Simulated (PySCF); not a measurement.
C$_{6}$H$_{8}$O: NMR shielding calculation

The run: NMR shielding calculation of C$_{6}$H$_{8}$O. Method and program: GIAO WP04/pcSseg-1 NMR shielding, non-relativistic, IEF-PCM benzene (PySCF 2.14.0).

The geometry comes from this level: GFN2-xTB. Figures and captions count atoms from 1; the log counts them from 0 in places.

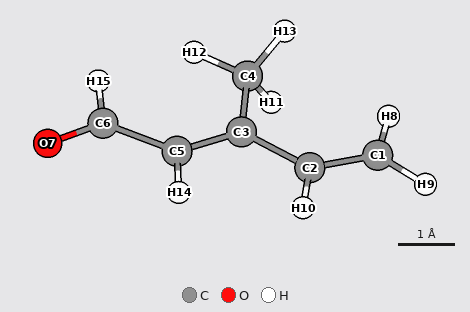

Figure 1. The structure (ball-and-stick view, seen at a tilt; atoms are numbered from 1 in the order of the input).

### Summary

```csv
quantity,value
outcome,converged
total energy,−315.968394 hartree
HOMO,−8.38 eV
LUMO,−4.27 eV
dipole moment,5.26 D
"isotropic shielding, C",−18.4 to 160.1 ppm
"isotropic shielding, O",−303.3 ppm
"isotropic shielding, H",22.0 to 29.9 ppm
hardware,"1 CPU thread, shared host"
wall time,17 s
peak memory,0.87 GiB
```

### Input file
```
{"job": {"xc": "WP04", "basis": "pcSseg-1", "solvent": "benzene", "kind": "nmr", "pop": false}, "charge": 0, "multiplicity": 1}
C     -2.437287    -0.358044     0.097377
C     -1.222374    -0.843766    -0.144594
C      0.028463    -0.109233    -0.035514
C     -0.049144     1.322542     0.386450
C      1.177222    -0.762230    -0.320929
C      2.528123    -0.238918    -0.281676
O      3.511410    -0.889236    -0.552892
H     -2.610900     0.658046     0.407168
H     -3.313431    -0.974199    -0.008993
H     -1.121904    -1.876567    -0.452612
H     -0.520147     1.391168     1.366186
H      0.927590     1.789661     0.440023
H     -0.661978     1.880339    -0.320480
H      1.125209    -1.802412    -0.618839
H      2.634732     0.820837     0.017411
```

The first line tells a small driver script what to run in PySCF; the rest is the geometry in Å.

Launched with:
```bash
OMP_NUM_THREADS=1 python <driver script> task.json out
```

### What the program printed
```
coarse grid: 12568 points
cycle   1  E = -315.6463987513  dE =  8.821e-01  |g| = 1.113e+00  |ddm| = 3.663e+00
cycle   2  E = -314.8092830567  dE =  8.371e-01  |g| = 2.215e+00  |ddm| = 4.370e+00
cycle   3  E = -315.8524034186  dE = -1.043e+00  |g| = 3.911e-01  |ddm| = 3.888e+00
cycle   4  E = -315.8868836305  dE = -3.448e-02  |g| = 1.172e-01  |ddm| = 4.657e-01
cycle   5  E = -315.8896060190  dE = -2.722e-03  |g| = 5.992e-02  |ddm| = 1.374e-01
cycle   6  E = -315.8904966934  dE = -8.907e-04  |g| = 1.555e-02  |ddm| = 5.733e-02
cycle   7  E = -315.8905541582  dE = -5.746e-05  |g| = 4.458e-03  |ddm| = 1.324e-02
cycle   8  E = -315.8905585371  dE = -4.379e-06  |g| = 1.121e-03  |ddm| = 4.644e-03
final grid: 121432 points
cycle   9  E = -315.9683627232  dE = -6.230e-05  |g| = 1.166e-02  |ddm| = 5.250e-02
cycle  10  E = -315.9682798699  dE =  8.285e-05  |g| = 2.309e-02  |ddm| = 2.740e-02
cycle  11  E = -315.9683904828  dE = -1.106e-04  |g| = 4.193e-03  |ddm| = 2.241e-02
cycle  12  E = -315.9683940445  dE = -3.562e-06  |g| = 3.746e-04  |ddm| = 3.519e-03
cycle  13  E = -315.9683940574  dE = -1.293e-08  |g| = 3.054e-04  |ddm| = 5.947e-04
cycle  14  E = -315.9683940821  dE = -2.471e-08  |g| = 7.275e-05  |ddm| = 3.024e-04
cycle  15  E = -315.9683940833  dE = -1.191e-09  |g| = 1.867e-05  |ddm| = 5.968e-05
cycle  16  E = -315.9683940834  dE = -7.844e-11  |g| = 6.812e-06  |ddm| = 2.177e-05
```

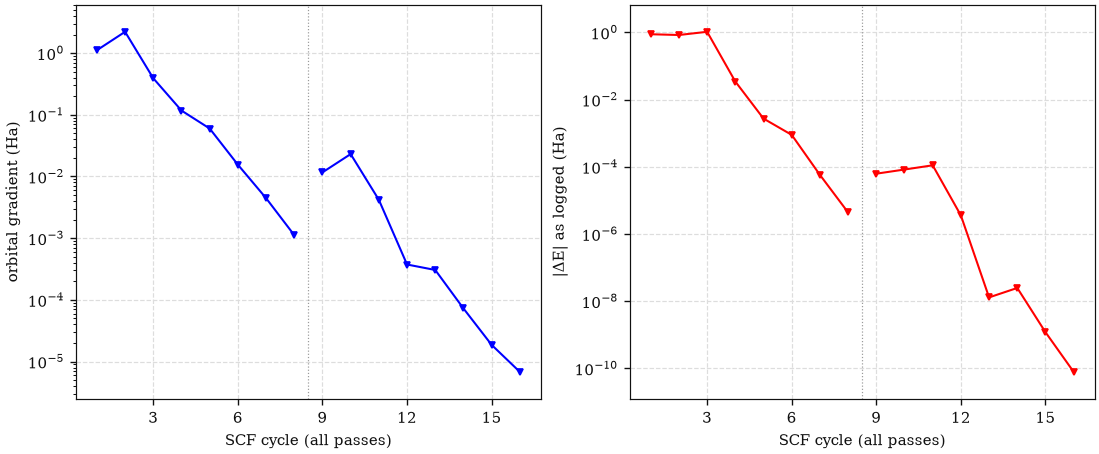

Figure 2. Convergence of the self-consistent field: orbital gradient and size of the energy change against the SCF cycle. The dotted line marks the change from a coarse to the final integration grid. The first 8 cycles use a coarse grid, the final grid takes over at cycle 9, and the field converges after 16 cycles in all.

```
converged SCF energy = -315.9683940834

GIAO shielding tensors (ppm)
atom      isotropic    diamagn.    paramagn.     s11        s22        s33       span
  0 C       46.268     256.166    -209.898    -64.425     42.319    160.910    225.335
  1 C       27.885     254.334    -226.450    -81.632     33.797    131.489    213.121
  2 C       11.049     261.848    -250.798   -100.588    -14.880    148.616    249.204
  3 C      160.070     250.261     -90.191    141.785    167.902    170.523     28.738
  4 C       39.480     253.329    -213.849    -38.970     39.980    117.431    156.400
  5 C      -18.440     250.606    -269.046   -109.334    -36.193     90.208    199.541
  6 O     -303.329     398.847    -702.176   -898.822   -381.709    370.544   1269.366
  7 H       26.129      32.933      -6.805     23.183     25.034     30.169      6.986
  8 H       26.288      28.402      -2.114     24.425     25.486     28.955      4.530
  9 H       25.510      33.374      -7.864     23.804     23.918     28.807      5.003
 10 H       29.942      31.127      -1.185     26.220     28.469     35.138      8.918
 11 H       29.046      31.499      -2.452     24.543     28.421     34.174      9.631
 12 H       29.941      31.122      -1.181     26.216     28.474     35.133      8.917
 13 H       26.186      34.041      -7.856     23.809     24.527     30.220      6.411
 14 H       22.033      30.535      -8.501     19.572     21.362     25.166      5.594
```

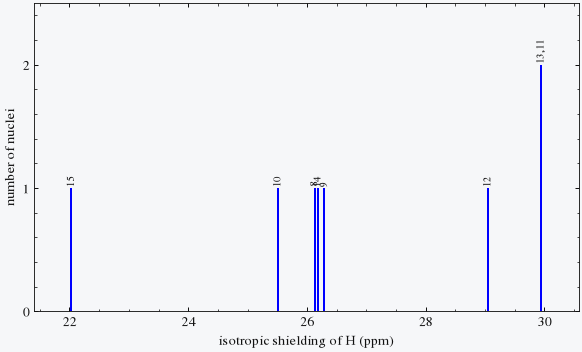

Figure 3. Isotropic shieldings of the hydrogen nuclei in this fixed geometry, labelled by atom number; shielding grows to the right, so chemical shift grows to the left. The least shielded is H15 (22.0 ppm), the most shielded H11 (29.9 ppm).

Hardware: one thread of Arm Neoverse V1. The machine was shared with other jobs.
